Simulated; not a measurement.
## Single-point calculation, with input and output: Ga$_{4}$CN$_{4}$O

- system: Ga$_{4}$CN$_{4}$O (slab, 10 atoms in the cell)
- method: DFT, PBE, dispersion d3bj, plane waves, PAW, PAW set soft_1, spin-polarised

Figures and captions count atoms from 1; the log counts them from 0 in places.

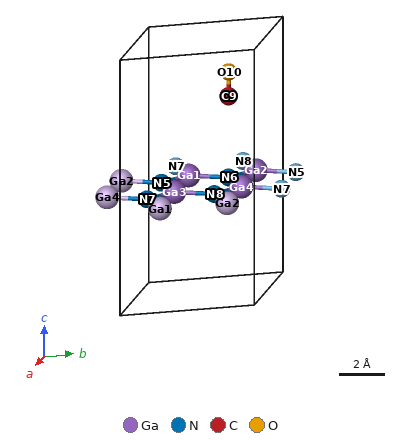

*The input geometry (ball-and-stick view of the cell of the calculation, with the vacuum cut short, seen slightly off an axis; neighbours outside the cell are drawn fainter; atoms are numbered from 1 in the order of the input). An atom can appear more than once, as a periodic image.*

Near neighbours in the periodic cell (some may lie outside the picture): Ga has 3 N at 1.85 Å; N has 3 Ga at 1.85 Å; C has 1 O at 1.14 Å; O has 1 C at 1.14 Å.

### Input file
```yaml
crystal:
  lattice:
    - [6.4131455964, 0.0, 0.0]
    - [-3.2065727982, 5.5539470046, 0.0]
    - [0.0, 0.0, 16.65]
  atoms:
    - { symbol: Ga, position: [0.1666666667, 0.3333333333, 0.2402402402], spin: 0.2 }
    - { symbol: Ga, position: [0.1666666667, 0.8333333333, 0.2402402402], spin: 0.2 }
    - { symbol: Ga, position: [0.6666666667, 0.3333333333, 0.2402402402], spin: 0.2 }
    - { symbol: Ga, position: [0.6666666667, 0.8333333333, 0.2402402402], spin: 0.2 }
    - { symbol: "N", position: [0.3333333333, 0.1666666667, 0.2402402402], spin: 0.2 }
    - { symbol: "N", position: [0.3333333333, 0.6666666667, 0.2402402402], spin: 0.2 }
    - { symbol: "N", position: [0.8333333333, 0.1666666667, 0.2402402402], spin: 0.2 }
    - { symbol: "N", position: [0.8333333333, 0.6666666667, 0.2402402402], spin: 0.2 }
    - { symbol: C, position: [0.3333333333, 0.6666666667, 0.4679223396], spin: 0.2 }
    - { symbol: O, position: [0.3333333333, 0.6666666667, 0.5361444682], spin: 0.2 }
basis:
  ecutwfc: 420
kpoints:
  mp_grid: { grid: [6, 6, 1] }
hamiltonian:
  xc: pbe
  pseudopotentials: { kind: paw, paw: { folder: soft_1 } }
  dispersion: d3bj
scf:
  occupations: { method: gaussian, width: 0.05 }
output:
  forces: true
  eigenvalues: true
efield:
  axis: 3
  dipole_correction: true
  ramp_width: 0.04
magnetization:
  spin_polarized: true
```

Run on 1 thread of Arm Neoverse V2, 24 GiB of memory available, shared host.

Launched with:
```bash
dft run input.yaml --threads 1 --pin off --max-ram 3072MiB --backend cpu --events-out ev --progress --plain --runs-dir out
```

### The program's output
```
Engine: dft, aarch64-unknown-linux-gnu
Pseudopotentials: kind: paw
Pseudopotential: Ga, paw, valence charge 13, recommended cutoff 420 eV (normal), [file]
Pseudopotential: N, paw, valence charge 5, recommended cutoff 420 eV (normal), [file]
Pseudopotential: C, paw, valence charge 4, recommended cutoff 420 eV (normal), [file]
Pseudopotential: O, paw, valence charge 6, recommended cutoff 420 eV (normal), [file]
Functional definition: PBE
  parameter kappa = 0.804
  parameter beta = 0.06672455060314922
  exchange = pbe_x(kappa = kappa, mu = beta*pi^2/3)
  correlation = pbe_c(beta = beta)
Crystal: 10 atoms, lattice volume = 593.044 Å³
Basis set: ecut = 420 eV, 11695 PW (Γ), exchange–correlation on 90×90×240 points (8 copies of the dense FFT grid, shifted against one another)
Bands: 52, of which v1, the nominal top of the filled ones, is band 41 counted from 1 (40 counted from 0)
Symmetry: 6 space group operations
k-points: 7 of 36 (time reversal used)
Non-local potential: Ga, projectors of the file, l = 0: 2, l = 1: 2, l = 2: 3, l = 3: 1
Non-local potential: N, projectors of the file, l = 0: 2, l = 1: 2, l = 2: 1
Non-local potential: C, projectors of the file, l = 0: 2, l = 1: 2, l = 2: 1
Non-local potential: O, projectors of the file, l = 0: 2, l = 1: 2, l = 2: 1
PAW form: soft (Blöchl's): semilocal exchange-correlation on the pseudo side does not see the compensation charge
PAW one-centre angular grid: Ga, 590 points (default); XC on 64 Gauss nodes
PAW one-centre angular grid: N, 110 points (default); XC on 64 Gauss nodes
PAW one-centre angular grid: C, 110 points (default); XC on 64 Gauss nodes
PAW one-centre angular grid: O, 110 points (default); XC on 64 Gauss nodes
Starting moments: Σ|m| = 2 μB on 10 of 10 sites
Initial wavefunctions: pseudopotential atomic-orbital guess
Functional: x = pbe(κ = 0.804, μ = 0.2195149727645171), c = pbe(β = 0.06672455060314922)
SCF iter   1: F=—  HF=-17498.201635 eV  |F-HF|=—  |Δ(HF+E_count)|=         —  Δρ=4.37e-2 (↑3.50e-2 ↓4.37e-2)  dr2=4.33e1  dr2_m=4.49e-1  M=0.000 μB ∫|m|=0.190 μB  β_m=0.30  ethr=3.10e-3  p=0.000 e·Å  D=9.18e-6 V/Å  ΔV_dip=-0.00 eV  dr2_dipole=1.09e-3  V_vac-E_F(+/−)=8.25/8.25 eV  ⟨swp⟩=7.4  Hψ=3140  notcnv=0
efield: sawtooth ramp at fractional position 0.8682 (placed from the atoms, in the widest stretch of the axis that holds none; the zero of the levels goes with the place), width 0.0400; the density the first Hamiltonian is built on has a dipole p = 0.000 e·Å; the dipole correction subtracts the counter field D = 9.18e-6 V/Å, which shifts the + side's vacuum level by -0.00 eV against the − side's; the planar-averaged density in the ramp window peaks in size at 7.6e-5 e/Å³
preconditioner: auto → Resta (q_TF=auto, 1.962 Å⁻¹)  ε∞=1.8  [insulator: Δε(μ)=4.143 eV  Ē_g=15.191 eV  σ=0.050 eV  W_gap=1.00  n_scr=70 (ndim 8)  ℏωp=13.8 eV  f_vac=0.654  D(μ)=0.00/eV (n_scr^D=0)  ε∞_Penn≈1.8  vacuum switching on, ρ_ref=1.7e-2 e/Å³]
spin=Collinear: Resta preconditioning applied to the charge; magnetization (m = ρ↑ − ρ↓) channel mixes plain (no charge-response kernel on spin).
SCF iter   2: F=—  HF=-17487.136239 eV  |F-HF|=—  |Δ(HF+E_count)|=    1.11e1  Δρ=1.73e-2 (↑1.19e-2 ↓1.73e-2)  dr2=4.07e0  dr2_m=2.25e-1  M=0.000 μB ∫|m|=0.158 μB  β_m=0.30  ethr=3.10e-3  p=-0.031 e·Å  D=-9.44e-3 V/Å  ΔV_dip=0.16 eV  dr2_dipole=3.22e-3  V_vac-E_F(+/−)=6.01/5.85 eV  ⟨swp⟩=3.4  Hψ=1765  notcnv=0  defer=44  κ⁻¹=1.0e0(r=1)
SCF iter   3: F=—  HF=-17486.355322 eV  |F-HF|=—  |Δ(HF+E_count)|=   7.81e-1  Δρ=1.03e-2 (↑8.80e-3 ↓1.03e-2)  dr2=8.48e-1  dr2_m=1.14e-1  M=0.000 μB ∫|m|=0.127 μB  β_m=0.30  ethr=3.10e-3  p=0.013 e·Å  D=3.93e-3 V/Å  ΔV_dip=-0.07 eV  dr2_dipole=2.82e-4  V_vac-E_F(+/−)=4.84/4.91 eV  ⟨swp⟩=2.7  Hψ=1127  notcnv=0  defer=48  κ⁻¹=1.3e-2(r=2)
SCF iter   4: F=—  HF=-17486.243462 eV  |F-HF|=—  |Δ(HF+E_count)|=   1.12e-1  Δρ=4.60e-3 (↑3.94e-3 ↓4.60e-3)  dr2=1.18e-1  dr2_m=5.73e-2  M=0.000 μB ∫|m|=0.102 μB  β_m=0.30  ethr=1.03e-3  p=0.033 e·Å  D=1.01e-2 V/Å  ΔV_dip=-0.17 eV  dr2_dipole=4.76e-5  V_vac-E_F(+/−)=4.34/4.50 eV  ⟨swp⟩=2.4  Hψ=1495  notcnv=0  defer=57  κ⁻¹=4.1e-3(r=3)
SCF iter   5: F=—  HF=-17486.242085 eV  |F-HF|=—  |Δ(HF+E_count)|=   1.38e-3  Δρ=2.46e-3 (↑2.46e-3 ↓2.38e-3)  dr2=8.96e-3  dr2_m=2.91e-2  M=0.000 μB ∫|m|=0.081 μB  β_m=0.30  ethr=1.44e-4  p=0.044 e·Å  D=1.35e-2 V/Å  ΔV_dip=-0.22 eV  dr2_dipole=2.80e-5  V_vac-E_F(+/−)=4.02/4.25 eV  ⟨swp⟩=3.1  Hψ=995  notcnv=0  defer=57  κ⁻¹=1.5e-4(r=4)
SCF iter   6: F=—  HF=-17486.246739 eV  |F-HF|=—  |Δ(HF+E_count)|=   4.65e-3  Δρ=1.74e-3 (↑1.62e-3 ↓1.74e-3)  dr2=1.16e-3  dr2_m=1.49e-2  M=0.000 μB ∫|m|=0.065 μB  β_m=0.30  ethr=1.09e-5  p=0.038 e·Å  D=1.14e-2 V/Å  ΔV_dip=-0.19 eV  dr2_dipole=1.52e-7  V_vac-E_F(+/−)=3.99/4.19 eV  ⟨swp⟩=2.0  Hψ=1460  notcnv=0  defer=57
Mixer restart at iter 6: flushing history
spin-set hold released at iteration 6 (site moments contracting): the magnetisation degrees of freedom join the quasi-Newton model from the next iteration; the mixer history was flushed
SCF iter   7: F=—  HF=-17486.248608 eV  |F-HF|=—  |Δ(HF+E_count)|=   1.87e-3  Δρ=1.23e-3 (↑1.18e-3 ↓1.23e-3)  dr2=4.11e-4  dr2_m=7.68e-3  M=0.000 μB ∫|m|=0.052 μB  β_m=0.65  ethr=1.41e-6  p=0.038 e·Å  D=1.15e-2 V/Å  ΔV_dip=-0.19 eV  dr2_dipole=2.09e-7  V_vac-E_F(+/−)=4.00/4.19 eV  ⟨swp⟩=2.2  Hψ=1141  notcnv=0  defer=57
density mixer auto → msr1: gapped (density of states about μ 0.02 of a free-electron gas's, 70 screened modes)
SCF iter   8: F=—  HF=-17486.251293 eV  |F-HF|=—  |Δ(HF+E_count)|=   2.68e-3  Δρ=2.70e-4 (↑2.70e-4 ↓1.78e-4)  dr2=9.69e-4  dr2_m=4.93e-5  M=0.000 μB ∫|m|=0.013 μB  β_m=0.52  ethr=5.01e-7  p=0.035 e·Å  D=1.06e-2 V/Å  ΔV_dip=-0.18 eV  dr2_dipole=1.24e-5  V_vac-E_F(+/−)=4.00/4.18 eV  ⟨swp⟩=2.6  Hψ=1255  notcnv=0  defer=57
SCF iter   9: F=—  HF=-17486.250997 eV  |F-HF|=—  |Δ(HF+E_count)|=   2.96e-4  Δρ=8.07e-5 (↑7.28e-5 ↓8.07e-5)  dr2=2.65e-5  dr2_m=2.51e-5  M=0.000 μB ∫|m|=0.010 μB  β_m=0.60  ethr=5.01e-7  p=0.037 e·Å  D=1.14e-2 V/Å  ΔV_dip=-0.19 eV  dr2_dipole=3.25e-7  V_vac-E_F(+/−)=4.00/4.19 eV  ⟨swp⟩=2.0  Hψ=1244  notcnv=0  defer=57
SCF iter  10: F=—  HF=-17486.250949 eV  |F-HF|=—  |Δ(HF+E_count)|=   4.80e-5  Δρ=4.87e-5 (↑4.42e-5 ↓4.87e-5)  dr2=1.39e-5  dr2_m=8.23e-6  M=0.000 μB ∫|m|=0.006 μB  β_m=0.62  ethr=3.23e-8  p=0.037 e·Å  D=1.12e-2 V/Å  ΔV_dip=-0.19 eV  dr2_dipole=1.94e-7  V_vac-E_F(+/−)=4.00/4.19 eV  ⟨swp⟩=2.0  Hψ=1248  notcnv=0  defer=57
SCF iter  11: F=—  HF=-17486.250954 eV  |F-HF|=—  |Δ(HF+E_count)|=   5.47e-6  Δρ=2.26e-5 (↑2.26e-5 ↓8.47e-6)  dr2=1.98e-6  dr2_m=1.10e-6  M=0.000 μB ∫|m|=0.002 μB  β_m=0.61  ethr=1.69e-8  p=0.037 e·Å  D=1.13e-2 V/Å  ΔV_dip=-0.19 eV  dr2_dipole=9.34e-9  V_vac-E_F(+/−)=4.00/4.18 eV  ⟨swp⟩=2.1  Hψ=1203  notcnv=0  defer=57
SCF iter  12: F=—  HF=-17486.250955 eV  |F-HF|=—  |Δ(HF+E_count)|=   7.49e-7  Δρ=7.11e-6 (↑2.50e-6 ↓7.11e-6)  dr2=2.72e-7  dr2_m=6.89e-8  M=0.000 μB ∫|m|=0.001 μB  β_m=0.55  ethr=2.41e-9  p=0.037 e·Å  D=1.13e-2 V/Å  ΔV_dip=-0.19 eV  dr2_dipole=5.90e-11  V_vac-E_F(+/−)=4.00/4.19 eV  ⟨swp⟩=2.0  Hψ=1176  notcnv=0  defer=57
iter 13 did not close the SCF: its close was put off for a magnetic moment that had not settled (scf_convergence_deferred on its scf_iter line)
SCF iter  13: F=-17486.250955 eV  HF=-17486.250955 eV  |F-HF|=1.41e-8  |Δ(HF+E_count)|=   1.92e-8  Δρ=1.56e-6 (↑1.17e-6 ↓1.56e-6)  dr2=8.38e-9  dr2_m=6.72e-9  M=0.000 μB ∫|m|=0.000 μB  β_m=0.77  ethr=1.22e-10  p=0.037 e·Å  D=1.13e-2 V/Å  ΔV_dip=-0.19 eV  dr2_dipole=1.88e-13  V_vac-E_F(+/−)=4.00/4.19 eV  ⟨swp⟩=14.9  Hψ=3848  notcnv=0
iter 14 did not close the SCF: its close was put off for a magnetic moment that had not settled (scf_convergence_deferred on its scf_iter line)
SCF iter  14: F=-17486.250955 eV  HF=-17486.250955 eV  |F-HF|=6.55e-11  |Δ(HF+E_count)|=   1.72e-8  Δρ=2.32e-7 (↑1.19e-7 ↓2.32e-7)  dr2=4.37e-10  dr2_m=8.78e-11  M=0.000 μB ∫|m|=0.000 μB  β_m=0.73  ethr=1.02e-11  p=0.037 e·Å  D=1.13e-2 V/Å  ΔV_dip=-0.19 eV  dr2_dipole=2.37e-11  V_vac-E_F(+/−)=4.00/4.19 eV  ⟨swp⟩=2.7  Hψ=2183  notcnv=0
SCF iter  15: F=-17486.250955 eV  HF=-17486.250955 eV  |F-HF|=8.37e-11  |Δ(HF+E_count)|=  1.71e-10  Δρ=6.90e-8 (↑6.90e-8 ↓6.60e-8)  dr2=9.65e-11  dr2_m=6.89e-12  M=0.000 μB ∫|m|=0.000 μB  ethr=1.00e-12  p=0.037 e·Å  D=1.13e-2 V/Å  ΔV_dip=-0.19 eV  dr2_dipole=7.99e-13  V_vac-E_F(+/−)=4.00/4.19 eV  ⟨swp⟩=1.6  Hψ=1970  notcnv=0
SCF 1 converged in 15 iterations: F = -17486.250955 eV  dr2 = 9.65e-11
  greatest PAW one-centre occupation: 0.996 electrons in one spin orbital (limit 2), on the Ga atom at site 0 (counted from 0), in its partial waves of l = 2
```

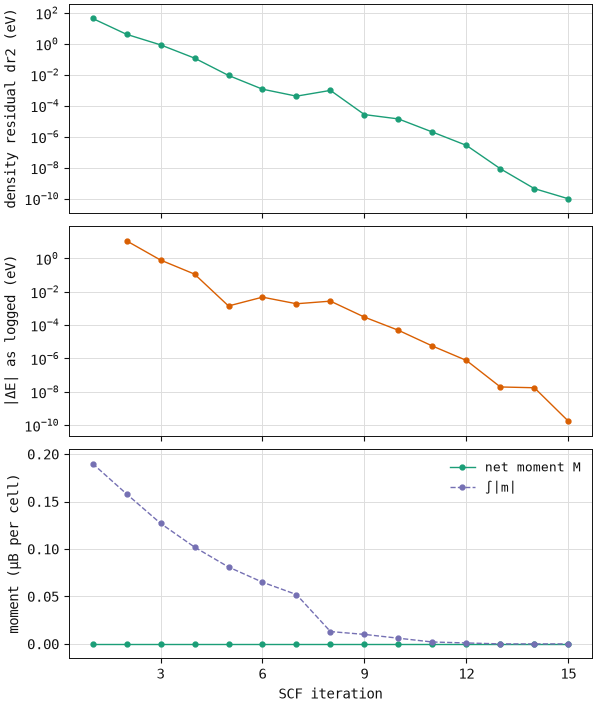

*Convergence of the self-consistent field: density residual dr2, size of the energy change and magnetic moment against the SCF iteration.*

The residual comes down, with one marked jump up, by a factor of about 2.5, at step 8. The net moment stays at 0.0 μB per cell, and ∫|m| falls to zero.

```
WARN: the starting moments were not kept: the SCF closed with an absolute magnetisation of 3.6e-6 μB, where they sum to 2 μB in size (10 sites). That is at most 0.1 of that sum. Measured as dr2_m measures the in/out step, that magnetisation stands 2.5e-12 eV from none, at or under the dr2_threshold of 1.0e-7 eV: it is no larger than a step whose dr2_m would equal this threshold. The system may hold no moment; this SCF shows only that its start led to no more than that. To try another start: raise the starting moments (crystal.atoms[].spin, magnetization.per_species, magnetization.initial_magnetization, or on a non-collinear deck that types none of these the spinor_matrix: blocks that start its atoms; where the total moment is fixed, keep their sum and leave initial_magnetization as it is; typed ones take the place of any that the run laid by itself, positive ones on a crystal's lanthanoids without a Hubbard term where scf.initial_density.shell_occupations: [] is typed) or, if the notice of its spin-set hold's release reads "site moments contracting" or "site moments show no strong build", lengthen the hold (scf.mixing.spin_hold: { on: { confirm: 4 } }). Each may lead to a state that holds a moment. A second SCF, from the converged charge density, with the starting moments and any scf.initial_density.shell_occupations laid on it anew, would have followed, and was not run: the deck does not ask for one (magnetization.retry_lost_moments is false, the default). To let it run, set magnetization.retry_lost_moments: true and run the deck again, where that key's refused combinations let it; where memory then withholds it, that run's warning says so.
SCF converged after 15 iterations
Magnetization: 0.0000 μB (41.0000 up, 41.0000 down)
Absolute magnetization: 0.0000 μB (∫|ρ↑−ρ↓|, with the PAW one-centre terms)
Spin contamination: 0.0000 ħ² per cell (⟨S²⟩ above its minimum at these occupations)
Per-site moments (μB) at R_I (Å): [(-5.02165660219388e-9, 0.7636677131359858), (-5.021656352298962e-9, 0.7636677131359857), (-4.910296768659099e-9, 0.7636677131359858), (-5.021656434804468e-9, 0.7636677131359857), (1.31506930678963e-7, 0.7636677131359857), (8.671724043733655e-8, 0.7636677131359861), (1.3150693066033884e-7, 0.7636677131359857), (1.3150693068164502e-7, 0.7636677131359858), (-3.3165681458321594e-7, 0.46855810699087436), (4.661842402317055e-7, 0.46855810699087436)]
Free energy (F): -17486.250955 eV
Harris-Foulkes:  -17486.250955 eV  (|F-HF|=8.37e-11)
Internal energy: -17486.250955 eV  (E = F + TS)
E sigma→0 (E₀):  -17486.250955 eV
Fermi energy:    -1.474992 eV
Dipole field:    D = 0.011302 V/Å  (p = 0.037042 e·Å, saw-weighted, corrected)
Work function:   Φ+ = 3.9972 eV   Φ− = 4.1853 eV
Levels:          The Fermi level and band energies are counted from a zero that moves with the ramp; work functions are not
--- Per-component energies (eV) ---
  E_band       = -1009.113954
  E_kinetic    = 1197.671894
  E_local      = -35620.127690  (includes V_loc(G=0)·N_el)
  E_nonlocal   = -144.694946
  E_hartree    = 17997.443138
  E_xc         = -598.862485
  E_vxc        = -659.750497  (∫ρ·V_xc dr)
  E_paw        = -8751.520733  (= ΣΔE_a)
  E_vpaw       = -1778.880848  (= ΣTr[D̂ρ^β])
  E_aug_tail   = 0.003403  (compensation charges beyond the density's cutoff)
  E_efield     = 0.000209  (sawtooth field / dipole correction)
  E_vefield    = 1.777989  (∫n·V_field dr)
  E_ewald      = 8434.632257
  E_disp       = -0.796001  (pairwise vdW)
  E_smearing   = -0.000000  (= −TS)
  E_closure    = 0.000000  (closes the sum)
  Σ components = -17486.250955   (vs F -17486.250955, Δ=0.00e0)
--- Forces (eV/Å), atoms counted from 1 ---
  atom   1  Ga     0.00000000     0.06327172     0.00406926
  atom   2  Ga     0.05479492    -0.03163586     0.00406926
  atom   3  Ga     0.00000000     0.00000000    -0.00316589
  atom   4  Ga    -0.05479492    -0.03163586     0.00406926
  atom   5  N     -0.00210216    -0.00121368     0.02148081
  atom   6  N      0.00000000     0.00000000    -0.07404736
  atom   7  N      0.00210216    -0.00121368     0.02148081
  atom   8  N      0.00000000     0.00242736     0.02148081
  atom   9  C      0.00000000    -0.00000000     0.00199795
  atom  10  O     -0.00000000    -0.00000000    -0.00143221
  max |Σ_I F_I| component: 2.71e-6 eV/Å
--- Band table (eV; the first three rows and the last of 14) ---
  k-point 0 ↑: bands = ["-26.7427", "-17.8731", "-17.2514", "-17.2514", "-17.2314", "-15.9773", "-15.9773", "-15.8940", "-15.8824", "-15.8824", "-15.8491", "-15.8491", "-15.8408", "-15.7458", "-15.7458", "-15.7392", "-15.7230", "-15.7230", "-15.6685", "-15.6685", "-15.6628", "-15.0392", "-13.8708", "-13.8708", "-13.8519", "-11.6442", "-9.2951", "-9.2951", "-8.6789", "-8.6610", "-8.6610", "-6.5938", "-5.1381", "-4.6704", "-4.6597", "-4.6597", "-2.9415", "-2.9415", "-2.8886", "-2.8714", "-2.8714", "-0.3675", "0.4113", "0.4113", "1.8386", "2.1684", "2.2574", "2.2574", "2.2707", "2.6750", "2.6750", "2.6965"]
  k-point 1 ↑: bands = ["-26.7427", "-17.8205", "-17.2738", "-17.2447", "-17.2291", "-15.9803", "-15.9577", "-15.9080", "-15.8971", "-15.8967", "-15.8454", "-15.8429", "-15.8352", "-15.7502", "-15.7470", "-15.7406", "-15.7312", "-15.7242", "-15.6890", "-15.6744", "-15.6699", "-15.0020", "-14.0239", "-13.8670", "-13.8543", "-11.6441", "-9.2959", "-9.2952", "-8.5270", "-8.5145", "-8.2981", "-6.5890", "-5.0319", "-4.9652", "-4.9578", "-4.5593", "-3.4950", "-3.1493", "-3.0139", "-2.9582", "-2.9197", "0.0670", "0.4086", "0.4123", "1.9801", "2.2718", "2.3451", "2.3910", "2.4267", "2.6050", "3.0168", "3.0230"]
  k-point 2 ↑: bands = ["-26.7427", "-17.6812", "-17.3591", "-17.2309", "-17.2165", "-15.9819", "-15.9393", "-15.9298", "-15.9286", "-15.9031", "-15.8369", "-15.8306", "-15.8168", "-15.7624", "-15.7539", "-15.7514", "-15.7480", "-15.7393", "-15.7271", "-15.6843", "-15.6794", "-14.8847", "-14.3594", "-13.8598", "-13.8481", "-11.6439", "-9.2978", "-9.2956", "-8.1639", "-8.1502", "-7.3517", "-6.5793", "-5.5987", "-5.5899", "-4.7358", "-4.7210", "-4.2667", "-3.6656", "-3.3814", "-2.9908", "-2.9535", "0.2930", "0.4029", "0.9310", "2.2417", "2.3671", "2.4811", "2.5316", "2.7155", "2.7715", "3.6186", "3.6623"]
  k-point 6 ↓: bands = ["-26.7427", "-17.4315", "-17.4313", "-17.4093", "-17.1534", "-15.9795", "-15.9762", "-15.9736", "-15.9401", "-15.8299", "-15.8034", "-15.7964", "-15.7933", "-15.7841", "-15.7805", "-15.7766", "-15.7755", "-15.7445", "-15.7405", "-15.7361", "-15.6729", "-14.5288", "-14.5288", "-14.5135", "-13.5005", "-11.6438", "-9.2975", "-9.2975", "-8.1392", "-6.8423", "-6.5947", "-6.4757", "-6.4674", "-6.4538", "-4.5198", "-4.5077", "-4.4984", "-3.9994", "-3.9980", "-3.9242", "-2.5833", "0.3323", "0.3353", "2.1930", "2.2102", "2.2962", "2.4988", "2.8140", "2.8156", "2.9978", "3.5586", "3.5611"]
```

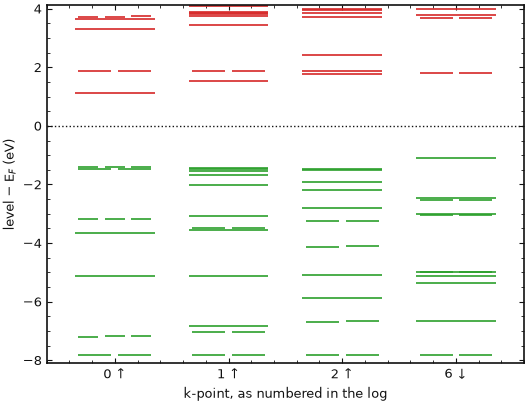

*Kohn–Sham levels near the Fermi level (dotted) at the few k-points that the log prints; levels within 0.02 eV of each other stand side by side.*

Among these points the highest filled and lowest empty levels are 2.22 eV apart, which is the gap on the mesh.

### Results in brief

| quantity | value |
| --- | --- |
| outcome | converged |
| electrons treated | 82 |
| free energy | −17486.2510 eV |
| Fermi energy | −1.475 eV |
| gap on the k-point mesh | 2.22 eV |
| net moment of the cell | 0.00 μB |
| integrated absolute moment | 0.00 μB |
| largest force (length of the vector) | 0.074 eV/Å |
| wall time | 55 s |
| peak memory | 0.93 GiB |

### Notes

Settings chosen away from the usual ones: magnetization set to {"spin_polarized": true}. Warnings of the run: some starting moments were not kept.
